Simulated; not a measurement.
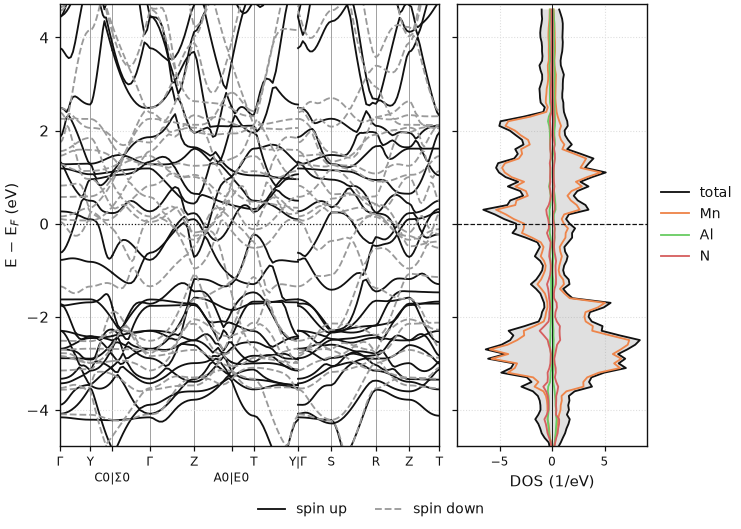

Band structure and density of states. Energies are counted from the Fermi level. The partial curves are projected on Löwdin-orthogonalised atomic shells. Spin-down states are drawn negative.

System: Mn₃AlN, space group Cmmm, 5 atoms in the cell; a = 5.79 Å, b = 5.79 Å, c = 3.51 Å, α = 90.00°, β = 90.00°, γ = 126.36°.

Level of theory: DFT PBE, scalar-relativistic, plane waves, PAW, spin-polarised, 8×8×10 k mesh, Gaussian smearing of 0.1 eV.

Does this material conduct, going by its bands?

A metal: bands cross the Fermi level along this path.

What is the density of states at the Fermi level?

The density of states at the Fermi level isn't well fixed here: it changes fast, and within 0.3 eV it runs from 4.4 to 10 per eV and cell.

Which levels at T lie nearest to the Fermi level?

At T the nearest levels lie 0.12 eV below and 0.23 eV above the Fermi level.

Which states dominate at the Fermi level?

By projected weight, the states within 0.3 eV of the Fermi level are Mn (80 %).

The structure is an invented one, so it need not be a known or stable phase. A lower state was found for this cell.

Run time: the run behind this (5 atoms in its input, 3 SCF iterations) needed 3 min of wall time on one thread of Arm Neoverse V1, with a peak memory of 0.88 GiB. Launch command: `dft run input.yaml --threads 1 --pin off --max-ram 2560MiB --backend cpu --events-out ev --progress --plain --runs-dir out`. The host was shared, and the program was a development build.
